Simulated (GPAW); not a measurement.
## Sn chain with a Cu atom bridging one bond: current against bias, fitted and tested on a withheld row

System: Sn chain with a Cu atom bridging one bond, 12 Sn and 1 Cu in the cell. Cell as run: a = 9.000, b = 9.000, c = 33.200 Å, angles 90.0, 90.0, 90.0°, 13 atoms. From the study “A Sn chain with a Cu atom bridging one bond: relaxation, then transmission at several levels”.

Method: GPAW LCAO, PAW setups; relaxation of the junction within the symmetry of its start, lead ends held; GPAW LCAO, PAW setups; Landauer transmission from Green's functions with principal layers (ASE), zero bias (GPAW 26.7.0). Settings shared by all rows: DZP basis, PBE, grid spacing 0.2 Å, smearing width 0.1 eV, energies (-2, 2, 0.025) eV, broadening 0.0001 eV, 1×1×3 SCF mesh, 14 k-points along the leads, period 8.25 Å, temperature 300 K. The leads kept an estimated spacing and the cell its length, so the junction may be under some tension or compression. The geometry comes from the orbital basis, which tends to overbind, and kept the symmetry of the start, so a structure of lower symmetry may lie lower. The run had no spin polarisation, so a magnetic state, which chains and small molecules with open shells often have, wasn't tested. Spin-orbit coupling is left out, which matters for the heavy atoms here. The currents use the zero-bias T(E) throughout, which holds only while the bias is small against the distance to the nearest feature.

Current through one cell, from the zero-bias transmission. not self-consistent under bias; the bias window is split evenly.

Computed values, one withheld:

```
bias (V)  current (μA)
     0.1          20.9
     0.2          41.7
     0.5         103.6
       1             ?
     1.5         299.9
       2         377.4
```

**Question.** What current should the row at bias = 1 V hold? Fit a suitable law to the other rows.

**Law.** With a transmission fixed at zero bias and a window split evenly, the current is odd in the bias: the first term is the conductance and the next ones follow the change of the transmission across the window. In symbols, I = c1 V + c3 V³ + c5 V⁵, with current in μA.

**Fit.** Least squares on 5 rows gives c1 = 207.906, c3 = -1.9304 and c5 = -0.71774.

```
bias (V)  computed     fit  computed − fit
     0.1      20.9   20.79            0.11
     0.2      41.7   41.57            0.13
     0.5     103.6  103.69           -0.09
     1.5     299.9  299.89            0.01
       2     377.4  377.40            0.00
```

In this fit the linear term is a conductance of 2.68 G₀ (G₀ = 77.48 μS).

**Prediction.** At bias = 1 V the law predicts 205.26 μA. The computed value is 204.2 μA, 1.06 below the prediction (0.5 % of it). The row lies between fitted rows, so this is an interpolation. The miss is 12 times the rms residual of the fit, 0.09.

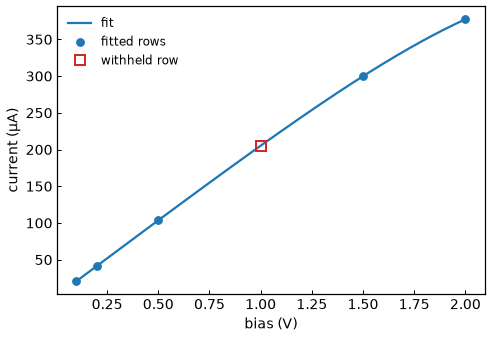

The rows, the fitted law and the withheld row.

Cost of the run (GPAW, transmission, PBE, LCAO, CuSn12, 13 atoms, k-mesh 1×1×3, basis dzp, transverse mesh 1×1): 60 s of wall time on 1 thread of Arm Neoverse V1, shared host.

[Logs are printed without paths, hosts, clocks, repeated set-up lines and the standing remarks that a program may print on its own settings, such as how far it seeks lower states.]

[Hosts, paths, dates, database ids (printed as entryN), source tags and the programs' standing remarks are cut or masked in the printed files.]
